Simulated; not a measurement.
```xyz
6

Al    0.0456   -0.2441    0.0976
Cl   -0.1533    0.1153    2.1600
O     1.6303   -0.3286   -0.5278
H     1.7912   -0.4904   -1.4707
O    -1.3053   -0.4456   -0.9302
H    -2.2183   -0.4052   -0.6054
```

These are results of RKS PBE-D4/def2-SVP, not measurements.

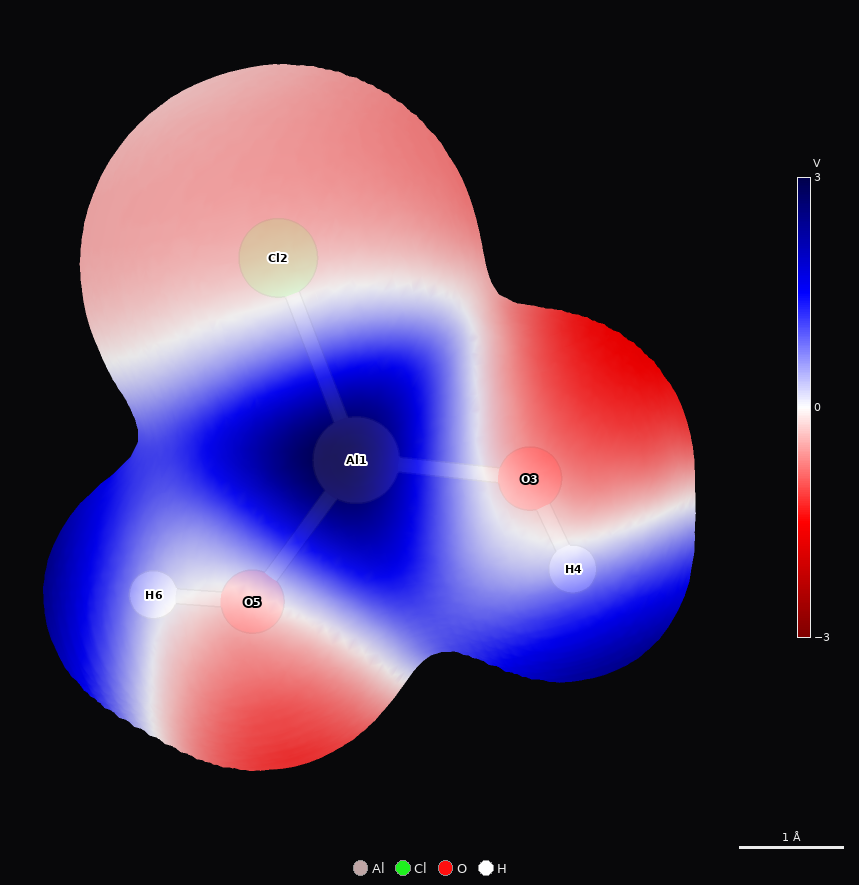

AlClH$_{2}$O$_{2}$. The molecular electrostatic potential painted on the density surface at 0.002 e/bohr³, seen across its widest extent; red is negative and blue positive.

Which sites attract a positive test charge, and which a negative one?

A positive charge is drawn to the negative regions and a negative charge to the positive ones. The most negative region (about −1.5 V, or −35 kcal/mol for a unit charge) lies over O3, the most positive (about +2.9 V, or +67 kcal/mol for a unit charge) over Al1. O3 is a likely acceptor of a hydrogen bond.

Cost: the PBE-D4/def2-SVP relaxation behind this (6 atoms in its input) took 19 s on one thread of Arm Neoverse V2, with a peak memory of 0.14 GiB. The host was shared with other jobs. The program was a development build.
